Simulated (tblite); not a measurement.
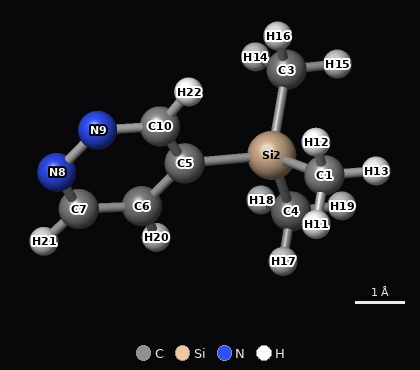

*The starting structure (ball-and-stick view, seen at a tilt; atoms are numbered from 1 in the order of the input).*

Bond lengths as drawn: C–C 1.39 to 1.40 Å, C–H 1.08 to 1.11 Å, C–N 1.35 to 1.36 Å, C–Si 1.88 to 1.89 Å and N–N 1.36 Å.

# Geometry relaxation, with input and output: C7H12N2Si

C7H12N2Si, computed with GFN2-xTB geometry optimisation, gas phase (tblite 0.8.0).

### The input
```
{"job": {"kind": "relax", "xc": "GFN2-xTB", "basis": "xTB"}, "charge": 0, "multiplicity": 1}
C     -1.204300     1.138600     1.673900
Si    -0.889900     0.188800     0.082300
C     -1.899600    -1.394500     0.094700
C     -1.381600     1.247400    -1.386800
C      0.943500    -0.271200     0.020900
C      1.779400     0.146100    -1.023800
C      3.114500    -0.234000    -0.995300
N      3.640300    -0.990900    -0.002900
N      2.835000    -1.411000     1.006400
C      1.521900    -1.051800     1.011700
H     -0.615900     2.054100     1.703000
H     -0.968200     0.535300     2.554900
H     -2.273300     1.423800     1.751400
H     -1.716100    -1.974600    -0.817800
H     -2.979500    -1.145600     0.132100
H     -1.668500    -2.012500     0.969600
H     -0.805700     2.174300    -1.397900
H     -1.210800     0.700000    -2.317500
H     -2.443500     1.500500    -1.317300
H      1.436800     0.760400    -1.838700
H      3.807400     0.063300    -1.763600
H      0.967400    -1.427100     1.859900
```

The first line tells a small driver script what to run in tblite; the rest is the geometry in Å.

Launch command:
```bash
OMP_NUM_THREADS=1 python <driver script> task.json out
```

### The program's output
```
step      E/eV     max force
  0    -778.34230    2.432
  1    -778.53909    0.529
  2    -778.55556    0.418
  3    -778.57198    0.252
  4    -778.57985    0.251
  5    -778.58809    0.164
  6    -778.59196    0.144
  7    -778.59579    0.147
  8    -778.59805    0.117
  9    -778.59935    0.096
 10    -778.60001    0.069
 11    -778.60040    0.047
 12    -778.60066    0.040
 13    -778.60084    0.039
 14    -778.60100    0.044
 15    -778.60118    0.037
 16    -778.60136    0.031
 17    -778.60152    0.032
 18    -778.60163    0.025
 19    -778.60172    0.022
 20    -778.60179    0.022
 21    -778.60189    0.026
 22    -778.60203    0.036
 23    -778.60220    0.046
 24    -778.60237    0.037
 25    -778.60250    0.027
 26    -778.60261    0.024
 27    -778.60271    0.030
 28    -778.60277    0.027
 29    -778.60281    0.016
 30    -778.60284    0.013
 31    -778.60287    0.014
 32    -778.60289    0.016
 33    -778.60291    0.009
```

### Trajectory as extended XYZ (Å, eV, eV/Å), 10 of the 34 frames kept, from step=0 to step=33
```
22
Properties=species:S:1:pos:R:3:forces:R:3 step=0 energy=-778.34230
C    -1.2043    1.1386    1.6739   -0.6130   0.3240   0.5540
Si   -0.8899    0.1888    0.0823    0.1660  -0.0800   0.2090
C    -1.8996   -1.3945    0.0947   -0.7150  -0.4460  -0.0390
C    -1.3816    1.2474   -1.3868   -0.0940   0.2000  -0.3610
C     0.9435   -0.2712    0.0209    0.1080   0.3390  -0.6420
C     1.7794    0.1461   -1.0238    0.1100  -0.3020   0.5260
C     3.1145   -0.2340   -0.9953    0.4140  -1.0130   1.5170
N     3.6403   -0.9909   -0.0029   -2.3180   0.0900   0.7300
N     2.8350   -1.4110    1.0064   -0.3080   1.3860  -1.9660
C     1.5219   -1.0518    1.0117    2.3370  -0.5670  -0.1440
H    -0.6159    2.0541    1.7030   -0.0740  -0.0830   0.1560
H    -0.9682    0.5353    2.5549   -0.0110   0.2480  -0.1670
H    -2.2733    1.4238    1.7514    0.6690  -0.1370  -0.0100
H    -1.7161   -1.9746   -0.8178   -0.1490   0.0280   0.3850
H    -2.9795   -1.1456    0.1321    0.6430  -0.2850  -0.0350
H    -1.6685   -2.0125    0.9696   -0.1150   0.0900  -0.3690
H    -0.8057    2.1743   -1.3979   -0.1840  -0.1230  -0.1820
H    -1.2108    0.7000   -2.3175   -0.1090   0.3110   0.0960
H    -2.4435    1.5005   -1.3173    0.3050  -0.0060  -0.1590
H     1.4368    0.7604   -1.8387   -0.2200   0.0170   0.0150
H     3.8074    0.0633   -1.7636    0.1340  -0.0230  -0.0340
H     0.9674   -1.4271    1.8599    0.0240   0.0330  -0.0800
22
Properties=species:S:1:pos:R:3:forces:R:3 step=4 energy=-778.57985
C    -1.2134    1.1495    1.6912    0.0420  -0.0200  -0.0190
Si   -0.8880    0.1842    0.0953   -0.0250   0.0440  -0.0490
C    -1.9133   -1.4065    0.0930    0.0430   0.0220   0.0000
C    -1.3799    1.2503   -1.3928    0.0280  -0.0090   0.0060
C     0.9501   -0.2683    0.0098   -0.1680   0.1300  -0.1330
C     1.7867    0.1434   -1.0150   -0.1040   0.0140   0.0430
C     3.1163   -0.2485   -0.9683   -0.0150  -0.0170   0.0320
N     3.6010   -0.9905    0.0060    0.1830  -0.0760   0.0430
N     2.8295   -1.3856    0.9743    0.0710  -0.0490   0.0390
C     1.5574   -1.0500    0.9928    0.1100  -0.0220   0.0060
H    -0.6207    2.0547    1.7199    0.0280   0.1120   0.1140
H    -0.9678    0.5499    2.5578    0.0210   0.0260   0.1530
H    -2.2582    1.4248    1.7569   -0.0690   0.0570   0.0650
H    -1.7284   -1.9855   -0.8019   -0.0380  -0.1490  -0.0670
H    -2.9669   -1.1641    0.1303   -0.1340  -0.0640  -0.0030
H    -1.6776   -2.0186    0.9528   -0.0190  -0.1500   0.0620
H    -0.8154    2.1752   -1.4158    0.0010   0.0660  -0.0860
H    -1.2179    0.7203   -2.3243   -0.0090   0.0510  -0.0960
H    -2.4322    1.5044   -1.3317   -0.0210   0.0360  -0.0570
H     1.4273    0.7524   -1.8263   -0.0810   0.0630  -0.0750
H     3.8082    0.0476   -1.7400    0.1660  -0.0280  -0.0340
H     0.9928   -1.4196    1.8350   -0.0110  -0.0390   0.0570
22
Properties=species:S:1:pos:R:3:forces:R:3 step=7 energy=-778.59579
C    -1.2105    1.1543    1.6996   -0.0170   0.0440   0.0690
Si   -0.8947    0.1873    0.0959   -0.0620  -0.0050  -0.0040
C    -1.9154   -1.4140    0.0923   -0.0690  -0.0960   0.0000
C    -1.3772    1.2533   -1.3982   -0.0370   0.0660  -0.0930
C     0.9426   -0.2627    0.0037    0.1190  -0.0540   0.0670
C     1.7835    0.1475   -1.0151    0.0810  -0.0120  -0.0450
C     3.1176   -0.2513   -0.9627    0.0480   0.0230  -0.0650
N     3.6124   -0.9955    0.0066   -0.0750   0.0450  -0.0170
N     2.8361   -1.3870    0.9748   -0.0110   0.0070  -0.0260
C     1.5657   -1.0457    0.9844   -0.0290  -0.0340   0.0690
H    -0.6214    2.0660    1.7411   -0.0160  -0.0040   0.0290
H    -0.9659    0.5608    2.5757   -0.0090   0.0350   0.0070
H    -2.2590    1.4321    1.7678    0.0440   0.0120   0.0470
H    -1.7387   -2.0065   -0.8010   -0.0060  -0.0010   0.0110
H    -2.9761   -1.1807    0.1292    0.0140  -0.0500   0.0020
H    -1.6845   -2.0375    0.9509   -0.0110  -0.0070  -0.0110
H    -0.8191    2.1833   -1.4335    0.0200   0.0210  -0.0040
H    -1.2215    0.7346   -2.3387    0.0200  -0.0160  -0.0220
H    -2.4300    1.5106   -1.3446   -0.0260   0.0220  -0.0130
H     1.4163    0.7548   -1.8280    0.0420   0.0150  -0.0290
H     3.8239    0.0355   -1.7289    0.0240   0.0110  -0.0290
H     1.0054   -1.4199    1.8281   -0.0450  -0.0220   0.0560
22
Properties=species:S:1:pos:R:3:forces:R:3 step=11 energy=-778.60040
C    -1.2102    1.1582    1.7061    0.0020  -0.0110  -0.0170
Si   -0.9000    0.1874    0.0951    0.0170   0.0060  -0.0040
C    -1.9204   -1.4228    0.0921    0.0160   0.0240   0.0000
C    -1.3796    1.2590   -1.4066    0.0040  -0.0180   0.0250
C     0.9481   -0.2633    0.0058   -0.0430   0.0160  -0.0100
C     1.7882    0.1471   -1.0181   -0.0130  -0.0070   0.0180
C     3.1221   -0.2494   -0.9681   -0.0030  -0.0060   0.0110
N     3.6103   -0.9929    0.0052    0.0200  -0.0060   0.0010
N     2.8368   -1.3874    0.9733   -0.0140   0.0070  -0.0030
C     1.5652   -1.0480    0.9890   -0.0100   0.0060  -0.0090
H    -0.6225    2.0703    1.7510    0.0060  -0.0010  -0.0060
H    -0.9660    0.5674    2.5836    0.0050  -0.0030   0.0020
H    -2.2568    1.4373    1.7786   -0.0060   0.0150   0.0310
H    -1.7423   -2.0143   -0.8010    0.0040  -0.0010  -0.0020
H    -2.9808   -1.1930    0.1294   -0.0160  -0.0330   0.0030
H    -1.6877   -2.0456    0.9503    0.0020  -0.0050   0.0000
H    -0.8180    2.1884   -1.4398   -0.0070  -0.0150   0.0000
H    -1.2202    0.7374   -2.3461    0.0010   0.0080   0.0110
H    -2.4330    1.5165   -1.3519    0.0080   0.0190  -0.0310
H     1.4197    0.7560   -1.8307    0.0310  -0.0100   0.0030
H     3.8333    0.0341   -1.7315   -0.0010   0.0130  -0.0210
H     1.0034   -1.4230    1.8335   -0.0030   0.0020   0.0000
22
Properties=species:S:1:pos:R:3:forces:R:3 step=15 energy=-778.60118
C    -1.2105    1.1584    1.7066   -0.0040   0.0110   0.0190
Si   -0.9016    0.1884    0.0952   -0.0350  -0.0020   0.0110
C    -1.9204   -1.4227    0.0922   -0.0130  -0.0210   0.0010
C    -1.3801    1.2584   -1.4059   -0.0060   0.0150  -0.0180
C     0.9449   -0.2622    0.0052    0.0140  -0.0050  -0.0010
C     1.7885    0.1458   -1.0165    0.0120   0.0070  -0.0150
C     3.1233   -0.2498   -0.9681   -0.0090  -0.0010   0.0060
N     3.6113   -0.9931    0.0055   -0.0130   0.0000   0.0040
N     2.8345   -1.3860    0.9722    0.0010  -0.0050   0.0110
C     1.5627   -1.0472    0.9882    0.0050   0.0030  -0.0060
H    -0.6216    2.0700    1.7512    0.0090  -0.0040  -0.0100
H    -0.9647    0.5682    2.5843    0.0110  -0.0080  -0.0060
H    -2.2561    1.4408    1.7865    0.0030   0.0020   0.0050
H    -1.7417   -2.0148   -0.8008    0.0130   0.0080  -0.0020
H    -2.9831   -1.2018    0.1300    0.0030  -0.0030   0.0000
H    -1.6874   -2.0470    0.9495    0.0160   0.0040   0.0010
H    -0.8182    2.1868   -1.4403    0.0180   0.0060   0.0100
H    -1.2192    0.7383   -2.3453    0.0090  -0.0160  -0.0020
H    -2.4323    1.5211   -1.3591   -0.0090   0.0020  -0.0040
H     1.4265    0.7547   -1.8311   -0.0020   0.0060  -0.0090
H     3.8325    0.0359   -1.7343   -0.0230  -0.0050   0.0180
H     1.0024   -1.4229    1.8339    0.0000   0.0070  -0.0130
22
Properties=species:S:1:pos:R:3:forces:R:3 step=18 energy=-778.60163
C    -1.2110    1.1596    1.7091    0.0060  -0.0060  -0.0070
Si   -0.9076    0.1895    0.0962    0.0230  -0.0100  -0.0040
C    -1.9216   -1.4248    0.0925    0.0060   0.0020   0.0010
C    -1.3811    1.2596   -1.4072    0.0020   0.0000   0.0000
C     0.9427   -0.2612    0.0038    0.0000   0.0050  -0.0030
C     1.7887    0.1461   -1.0168   -0.0190   0.0050  -0.0030
C     3.1229   -0.2509   -0.9664   -0.0170   0.0080  -0.0030
N     3.6114   -0.9940    0.0069   -0.0240   0.0070  -0.0020
N     2.8331   -1.3858    0.9729   -0.0060  -0.0020   0.0060
C     1.5614   -1.0460    0.9868   -0.0070   0.0020   0.0010
H    -0.6191    2.0692    1.7493    0.0060   0.0000   0.0020
H    -0.9618    0.5670    2.5840    0.0090   0.0000   0.0020
H    -2.2555    1.4439    1.7934    0.0000   0.0030   0.0070
H    -1.7389   -2.0140   -0.8014    0.0080  -0.0020  -0.0030
H    -2.9850   -1.2089    0.1305   -0.0050  -0.0030   0.0000
H    -1.6843   -2.0476    0.9495    0.0120  -0.0050   0.0020
H    -0.8157    2.1860   -1.4390    0.0120   0.0050   0.0010
H    -1.2170    0.7366   -2.3445    0.0080  -0.0070  -0.0040
H    -2.4328    1.5249   -1.3652   -0.0080   0.0020  -0.0020
H     1.4308    0.7551   -1.8335   -0.0100   0.0010   0.0040
H     3.8286    0.0367   -1.7342    0.0100  -0.0100   0.0110
H     1.0012   -1.4216    1.8323   -0.0070   0.0050  -0.0060
22
Properties=species:S:1:pos:R:3:forces:R:3 step=22 energy=-778.60203
C    -1.2097    1.1592    1.7097    0.0070   0.0030   0.0060
Si   -0.9086    0.1893    0.0958   -0.0330   0.0150   0.0030
C    -1.9209   -1.4265    0.0929    0.0080  -0.0040  -0.0030
C    -1.3809    1.2605   -1.4082    0.0080  -0.0050   0.0010
C     0.9404   -0.2598    0.0028   -0.0060  -0.0010   0.0010
C     1.7851    0.1477   -1.0181    0.0080   0.0010   0.0000
C     3.1186   -0.2501   -0.9658    0.0140  -0.0040  -0.0030
N     3.6066   -0.9932    0.0075    0.0070  -0.0020   0.0040
N     2.8295   -1.3853    0.9742   -0.0100   0.0070  -0.0110
C     1.5584   -1.0446    0.9860   -0.0180   0.0020   0.0060
H    -0.6157    2.0680    1.7483    0.0010  -0.0040   0.0010
H    -0.9570    0.5663    2.5838    0.0040   0.0030  -0.0060
H    -2.2536    1.4464    1.8000    0.0190  -0.0100  -0.0050
H    -1.7346   -2.0137   -0.8020   -0.0020  -0.0020   0.0070
H    -2.9859   -1.2152    0.1310    0.0250  -0.0060   0.0020
H    -1.6790   -2.0492    0.9493   -0.0010   0.0030  -0.0100
H    -0.8115    2.1854   -1.4378   -0.0110  -0.0120  -0.0060
H    -1.2135    0.7345   -2.3440   -0.0010   0.0130   0.0060
H    -2.4331    1.5278   -1.3704    0.0270  -0.0050   0.0000
H     1.4298    0.7568   -1.8352   -0.0240   0.0070  -0.0020
H     3.8281    0.0346   -1.7309    0.0010   0.0030  -0.0050
H     0.9972   -1.4195    1.8303   -0.0220  -0.0020   0.0140
22
Properties=species:S:1:pos:R:3:forces:R:3 step=26 energy=-778.60261
C    -1.2054    1.1592    1.7118    0.0060   0.0050   0.0070
Si   -0.9155    0.1914    0.0960    0.0160  -0.0060   0.0040
C    -1.9170   -1.4298    0.0928    0.0040  -0.0060  -0.0020
C    -1.3786    1.2606   -1.4096    0.0030   0.0030  -0.0070
C     0.9340   -0.2566    0.0007   -0.0010   0.0030  -0.0040
C     1.7801    0.1504   -1.0201    0.0020  -0.0050   0.0080
C     3.1135   -0.2492   -0.9656    0.0000   0.0000   0.0030
N     3.5986   -0.9920    0.0095   -0.0080  -0.0030   0.0060
N     2.8197   -1.3831    0.9751   -0.0090  -0.0020   0.0080
C     1.5487   -1.0417    0.9858   -0.0060   0.0020  -0.0050
H    -0.6088    2.0658    1.7468    0.0100   0.0130   0.0010
H    -0.9471    0.5652    2.5829    0.0070  -0.0090   0.0080
H    -2.2468    1.4488    1.8111   -0.0090  -0.0030  -0.0050
H    -1.7273   -2.0144   -0.8024    0.0010  -0.0090  -0.0100
H    -2.9830   -1.2281    0.1327   -0.0030   0.0040   0.0020
H    -1.6693   -2.0518    0.9473    0.0050  -0.0050   0.0070
H    -0.8060    2.1826   -1.4375    0.0050   0.0150  -0.0050
H    -1.2070    0.7333   -2.3429    0.0010  -0.0030  -0.0170
H    -2.4288    1.5324   -1.3798   -0.0100   0.0000   0.0060
H     1.4232    0.7602   -1.8374    0.0010  -0.0130   0.0190
H     3.8276    0.0322   -1.7277   -0.0150   0.0130  -0.0140
H     0.9849   -1.4160    1.8297   -0.0020   0.0070  -0.0090
22
Properties=species:S:1:pos:R:3:forces:R:3 step=29 energy=-778.60281
C    -1.2031    1.1598    1.7134    0.0030  -0.0040  -0.0070
Si   -0.9165    0.1919    0.0965    0.0080   0.0030  -0.0130
C    -1.9152   -1.4316    0.0924    0.0020   0.0010   0.0000
C    -1.3774    1.2609   -1.4110   -0.0010   0.0030  -0.0030
C     0.9320   -0.2555   -0.0001   -0.0020  -0.0030   0.0070
C     1.7791    0.1507   -1.0198   -0.0080  -0.0020   0.0040
C     3.1123   -0.2491   -0.9652   -0.0070  -0.0010   0.0060
N     3.5956   -0.9921    0.0109    0.0040  -0.0010   0.0000
N     2.8156   -1.3825    0.9759    0.0050  -0.0020   0.0000
C     1.5448   -1.0406    0.9854    0.0050  -0.0030   0.0040
H    -0.6058    2.0665    1.7467   -0.0030  -0.0010   0.0070
H    -0.9433    0.5641    2.5833    0.0030   0.0060   0.0010
H    -2.2451    1.4486    1.8132    0.0050   0.0000   0.0020
H    -1.7252   -2.0157   -0.8035    0.0000  -0.0020   0.0010
H    -2.9815   -1.2313    0.1336    0.0000   0.0000   0.0000
H    -1.6660   -2.0531    0.9472    0.0040  -0.0040  -0.0010
H    -0.8042    2.1831   -1.4384   -0.0030   0.0000  -0.0050
H    -1.2051    0.7331   -2.3445   -0.0020   0.0060   0.0000
H    -2.4278    1.5333   -1.3815    0.0000  -0.0020   0.0010
H     1.4205    0.7599   -1.8358    0.0060   0.0010  -0.0040
H     3.8255    0.0330   -1.7283   -0.0130   0.0020   0.0020
H     0.9804   -1.4142    1.8288   -0.0070   0.0030  -0.0010
22
Properties=species:S:1:pos:R:3:forces:R:3 step=33 energy=-778.60291
C    -1.2014    1.1596    1.7132    0.0000   0.0020   0.0010
Si   -0.9166    0.1925    0.0951   -0.0060  -0.0020   0.0060
C    -1.9139   -1.4324    0.0922    0.0010   0.0010  -0.0010
C    -1.3770    1.2617   -1.4122   -0.0010   0.0000   0.0000
C     0.9309   -0.2554    0.0006    0.0010  -0.0020   0.0000
C     1.7776    0.1506   -1.0190    0.0010   0.0010  -0.0010
C     3.1105   -0.2492   -0.9641    0.0000   0.0000  -0.0010
N     3.5944   -0.9923    0.0115   -0.0030   0.0000   0.0010
N     2.8144   -1.3828    0.9767    0.0000  -0.0020   0.0030
C     1.5437   -1.0406    0.9860    0.0000  -0.0010   0.0020
H    -0.6046    2.0666    1.7477    0.0000   0.0000  -0.0020
H    -0.9407    0.5645    2.5833    0.0030  -0.0020  -0.0050
H    -2.2431    1.4485    1.8148    0.0010  -0.0020  -0.0010
H    -1.7241   -2.0167   -0.8037    0.0000   0.0020   0.0010
H    -2.9806   -1.2332    0.1340    0.0030  -0.0010   0.0010
H    -1.6633   -2.0542    0.9466    0.0030   0.0040  -0.0040
H    -0.8037    2.1838   -1.4398   -0.0030   0.0030  -0.0030
H    -1.2046    0.7340   -2.3456   -0.0030   0.0020  -0.0040
H    -2.4274    1.5336   -1.3825   -0.0020   0.0010  -0.0010
H     1.4204    0.7599   -1.8357    0.0000   0.0000  -0.0010
H     3.8219    0.0338   -1.7282    0.0010   0.0000   0.0010
H     0.9769   -1.4129    1.8283    0.0040  -0.0040   0.0050
```

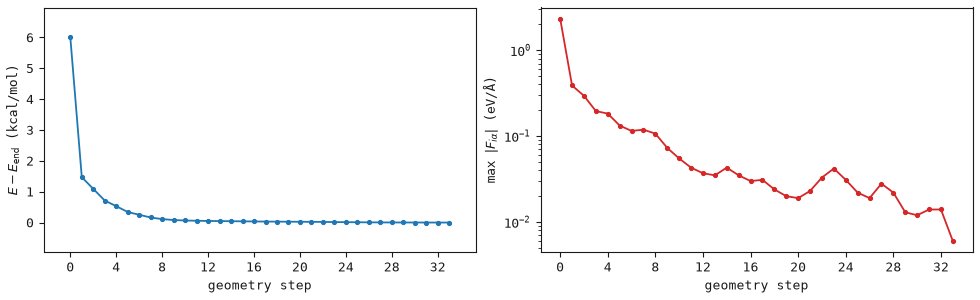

*Progress of the relaxation, step by step (steps are counted from 0).*

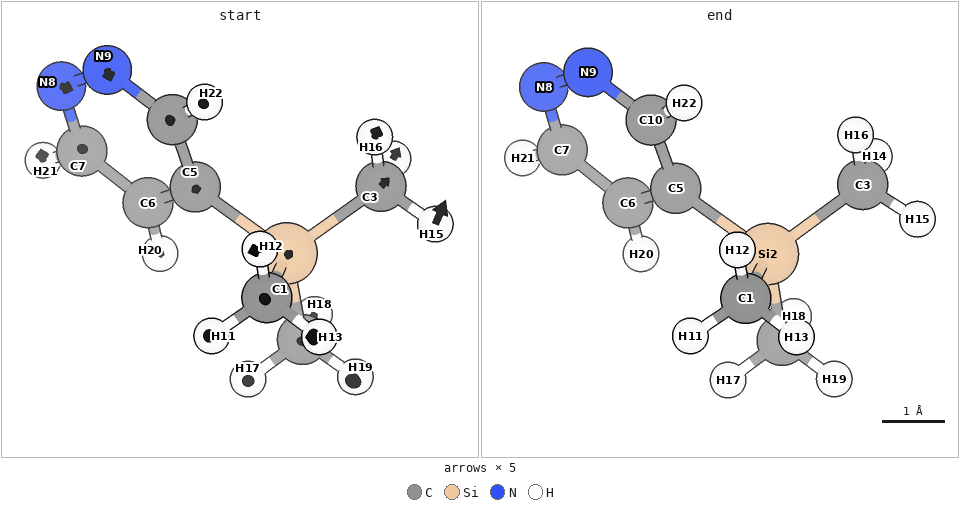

*Before (left) and after (right) the relaxation, at one scale (ball-and-stick view, seen at a tilt). The black arrows give the displacements, magnified 5 times.*

H15 moves most after the best rigid fit: 0.088 Å. Largest moves by element: H 0.088 Å, N 0.048 Å, C 0.045 Å, Si 0.030 Å. Among the contacts that change: N8–N9 1.358 → 1.301 Å, N9–C10 1.361 → 1.316 Å, C7–N8 1.354 → 1.318 Å, Si2–C4 1.876 → 1.904 Å. Among the angles that change: C4–Si2–C5 111.5° → 109.1°, C6–C5–C10 116.8° → 114.5°, Si2–C5–C6 122.0° → 124.1°. The energy falls by 6.01 kcal/mol in 33 geometry steps. The largest force component goes from 2.3 to 0.006 eV/Å. (Atoms are counted from 1 in the order of the input.)

### Results in brief

| quantity | value |
| --- | --- |
| outcome | converged |
| total energy | −778.6029 eV |
| hardware | 1 CPU thread, shared host |
| peak memory | 0.18 GiB |

The GFN2-xTB geometry optimisation behind this (22 atoms in its input) took 0.31 s on one thread of Arm Neoverse V1. The machine was shared with other jobs.
